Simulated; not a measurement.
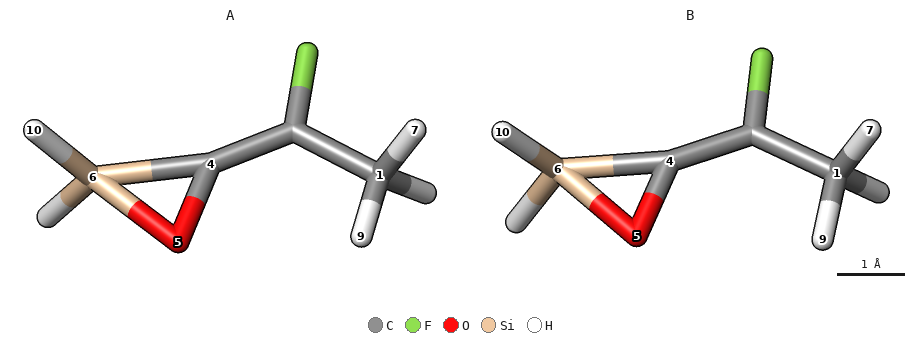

Two geometries of C3H5FOSi, drawn at one scale. One is the start of a relaxation, the other its converged end. The picture is a stick view, seen at a tilt.

Level of theory: RKS B3LYP/STO-3G. (no spin polarisation; force threshold 0.02 eV/Å; at most 40 steps)

### Which one is relaxed?

Structure A is the relaxed one. The run prepares the start of a later molecular dynamics calculation, from a guessed geometry. The energy falls by 92.7 kJ/mol in 8 geometry steps. Largest force component: 4.6 eV/Å at the start, 0.006 eV/Å at the end. The largest move after the best rigid fit is that of an H atom, 0.16 Å. Largest moves by element: H 0.16 Å, Si 0.16 Å, O 0.13 Å, F 0.12 Å, C 0.06 Å. Near-neighbour distances that change, for instance: C–O 1.346 → 1.451 Å, C–Si 1.685 → 1.780 Å, C–H 1.175 → 1.100 Å, O–Si 1.698 → 1.768 Å. Bond angles that change, for instance: O–Si–H 106.7° → 116.2°, O–Si–H 107.6° → 116.2°, H–Si–H 119.9° → 114.2°.

Limits of the set-up: STO-3G is a minimal basis, so the numbers are rough.

Time and hardware: the B3LYP/STO-3G relaxation behind this (11 atoms in its input) took 22 s of wall time on one thread of Arm Neoverse V1, with a peak memory of 0.14 GiB. The host was shared with other jobs. The program was a development build.
